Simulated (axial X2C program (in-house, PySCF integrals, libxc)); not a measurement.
# Run report: KB⁻, relativistic diatomic calculation

System: KB⁻, single determinant with Ω = 1/2 (not the lowest found). The distance is the PBE0 minimum at charge −1.
Method: expectation values, HF and Kohn-Sham, two-component X2C with atomic mean-field Coulomb and Gaunt terms, K dyall-acv3z, B dyall-av3z (cores contracted) (axial X2C program (in-house, PySCF integrals, libxc)).

## Input file
```
{"zs": [19, 5], "q": -1, "bas": ["dyall-acv3z", "dyall-av3z"], "r0": 2.81, "levels": ["PBE0", "HF", "r2SCAN", "TPSSh", "PBE"], "nst": 3}
```

The line is the task of a batch: nuclear charges, charge, bases, the levels to run, a first guess of the distance and further settings. This report covers the levels named above. The log is that of the reference distance, started from orbitals converged before.

Launched within a batch (the task file carries these settings):
```bash
python <driver script> task.json out
```

## The program's output
```
two-component X2C + atomic mean field  PBE0
basis functions 165  fitting functions 716  grid points 5085
iter        total energy     max residual
   1       -626.631580245     3.51e-05
   2       -626.631580319     2.93e-05
   3       -626.631580377     1.45e-05
   4       -626.631580388     9.20e-06
   5       -626.631580394     4.36e-06
converged
one-electron -896.06206471  Coulomb 290.40721351  exact exchange -9.18913484  xc functional -28.29748625  nuclear repulsion 16.62428407  atomic mean-field constant -0.11439217
```

## Expectation values by level of theory

```
                                             quantity    PBE0      HF  r2SCAN   TPSSh     PBE
effective field for an electron dipole moment (GV/cm)  0.0499  0.0436  0.0559  0.0411  0.0374
           field gradient at the first nucleus (a.u.)  −0.150  −0.231  −0.138  −0.131  −0.118
          field gradient at the second nucleus (a.u.)   0.415   0.414   0.411   0.419   0.380
                           A∥/gI, first nucleus (MHz)    −413    −275    −445    −374    −482
                          A∥/gI, second nucleus (MHz)   −79.8   −53.6   −61.6   −51.1   −78.9
```

Each column comes from one determinant with 3 or more unpaired spinors, which can mix states, in a basis with contracted cores. Its net spin projection is 0.50, less than that of parallel spins, so it mixes states of different spin, and the effective field and the spin part of A∥ belong to no true state.

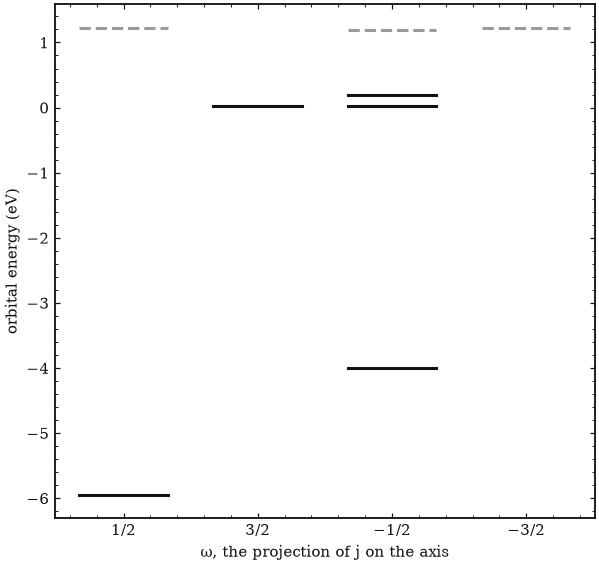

Fig. 1: Orbital energies (PBE0) near the frontier at 3.02 Å, filled (solid) and empty (dashed). The highest filled spinor (−1/2; 60 % K s, 26 % K p) lies at 0.19 eV, the lowest empty one (−1/2; 74 % K p, 24 % K s) at 1.19 eV. A filled level above zero is held only by the finite basis .

## Results in brief

- outcome: converged; the determinant mixes spin states; a filled level lies above zero
- hardware: 1 thread of Intel Xeon (Granite Rapids), 12 GiB of memory available, shared host
- wall time: 4.6 s
- peak memory: 0.32 GiB

## Remarks

The highest filled level (PBE0, up to 0.19 eV) lies above zero. That is common for anions, where the functional's self-interaction leaves the outer electrons unbound; only the finite basis holds them, so such levels depend on it.
